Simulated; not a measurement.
# CmMnSi (BaPtSb type): response to moved atoms and strain

Program: an electronic-structure code. Level of theory: DFT PBEsol, scalar-relativistic, plane waves, PAW. These are calculated values, not measurements.

### Step 1. The structure to begin with

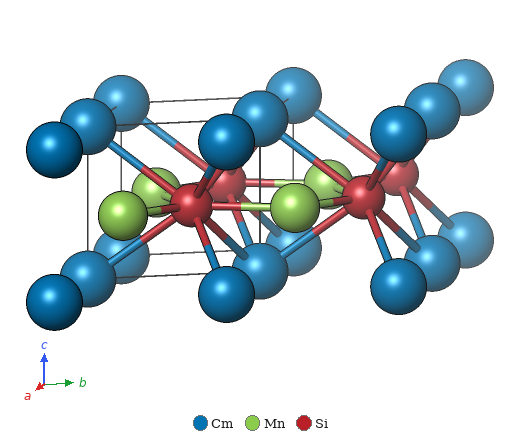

The starting structure, seen slightly off an axis (curium blue, manganese green, silicon red). 2×2×1 cells are drawn. Atoms on the faces are drawn again on the opposite ones.

As a file:

```
Cm Mn Si
1.0
     4.22666    0.00000    0.00000
    -2.11333    3.66040    0.00000
     0.00000    0.00000    3.55987
Cm Mn Si
1 1 1
Direct
  0.00000 0.00000 0.00000
  0.66667 0.33333 0.50000
  0.33333 0.66667 0.50000
```

An earlier run at PBEsol left this cell at 18.359 Å³/atom and -0.05 GPa (8×8×8 mesh). The large moments point both ways.

The changes: atom 1 (Cm) moved 0.12 Å along x.

### Step 2. Atom 1 (Cm) moved 0.12 Å along x

The input, input.yaml:

```yaml
crystal:
  lattice:
    - [4.2266608687, 0.0, 0.0]
    - [-2.1133304343, 3.6603956855, 0.0]
    - [0.0, 0.0, 3.5598725925]
  atoms:
    - { symbol: Cm, position: [0.0283912061, 0.0, 0.0], spin: 7.21 }
    - { symbol: Mn, position: [0.6666666667, 0.3333333333, 0.5], spin: -3.16 }
    - { symbol: Si, position: [0.3333333333, 0.6666666667, 0.5] }
basis:
  ecutwfc: 420
  ecutrho_ratio: 4
kpoints:
  mp_grid: { grid: [8, 8, 8] }
hamiltonian:
  xc: pbesol
scf:
  occupations: { method: gaussian, width: 0.05 }
  lower_state_search: "off"
output:
  forces: true
  stress: true
  eigenvalues: true
  populations: true
  write_density: true
  write_potential: true
  elf: true
  volumetric_format: npy
magnetization:
  spin_polarized: true
checkpoint:
  read: start.run
  write: ck
  compress: false
  write_wavefunctions: false
  write_every: 100000
```

start.run holds the converged state of the cell before the atoms were moved.

Command:

```console
dft run input.yaml --threads 4 --pin off --max-ram 4096MiB --backend cpu --events-out ev --progress --plain --runs-dir out
```

Q: Estimate wall time and peak memory on 4 threads of Arm Neoverse V2, shared host.

About 20 s, with a peak of 0.77 GiB.
